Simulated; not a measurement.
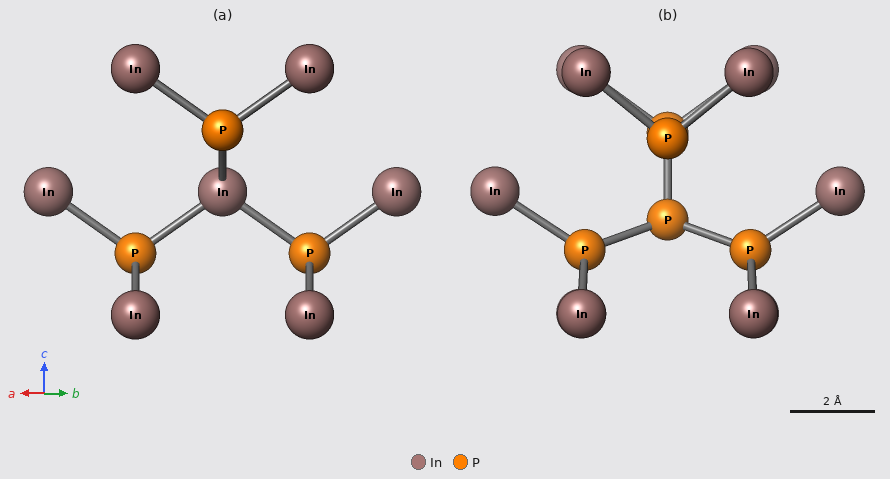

Left: perfect InP. Right: the same region with one point defect, after relaxing the atoms in a supercell of 64 sites. A ball-and-stick model of the atoms within 4.6 Å of one point, in a slice 5.0 Å thick across the line of sight, seen along [110].

Theory: DFT, PBEsol, PAW, plane waves. Settings: plane-wave cutoff 420 eV; k-point mesh 1 × 1 × 1; mesh shifted by (0.25, 0.25, 0.25); no spin polarisation. Fermi-Dirac smearing of 0.01 eV. A uniform background neutralises the charged cell. The axes drawn are those of the host's conventional cell.

**Which defect is it?**

An indium atom is replaced by phosphorus.

The charge state of the cell is −2.

**What does the relaxation do around it?**

In the host the In atom has 4 P at 2.55 Å; the P atom ends with 3 P at 2.31 Å. Of the host's atoms, a phosphorus atom moves furthest from its site, by 0.34 Å. The P atom itself moves 1.15 Å from where it was put.

Limits of the set-up: the cell is charged, on a uniform background, and energies carry no finite-size correction.

Cost: the PBEsol relaxation behind this (64 atoms in its input) took 7.9 s on one NVIDIA GB200 GPU, with 8 threads of Arm Neoverse V2. The machine was shared, so the time is rough. The program was a development build.
